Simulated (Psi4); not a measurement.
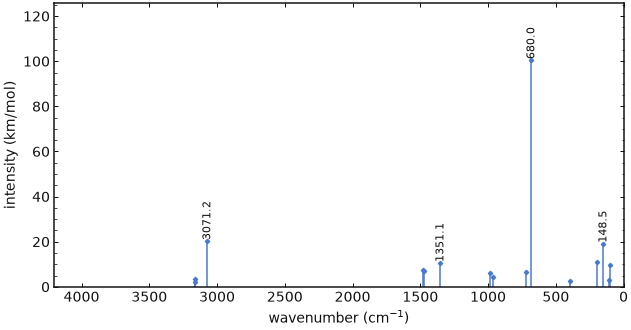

Unscaled harmonic wavenumbers and double-harmonic intensities, PBE0/def2-TZVP (dispersion D4), Psi4, at a geometry relaxed at this level, isolated molecule. Modes within 2 cm⁻¹ of each other count as one line, with their intensities summed.

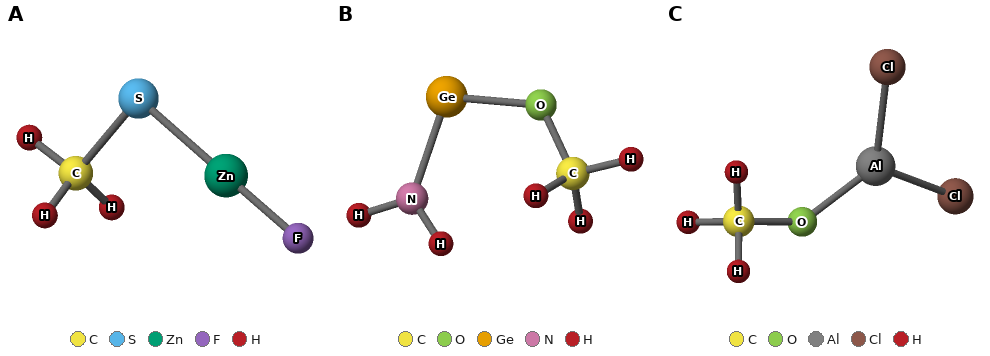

Question: Whose IR spectrum is this? Choose among the lettered structures.

Answer: Structure A, CH₃FSZn, SMILES C[S][Zn][F], singlet. It has its most intense lines at 680.0, 3071.2 and 148.5 cm⁻¹.

Note: one conformer of a flexible molecule.
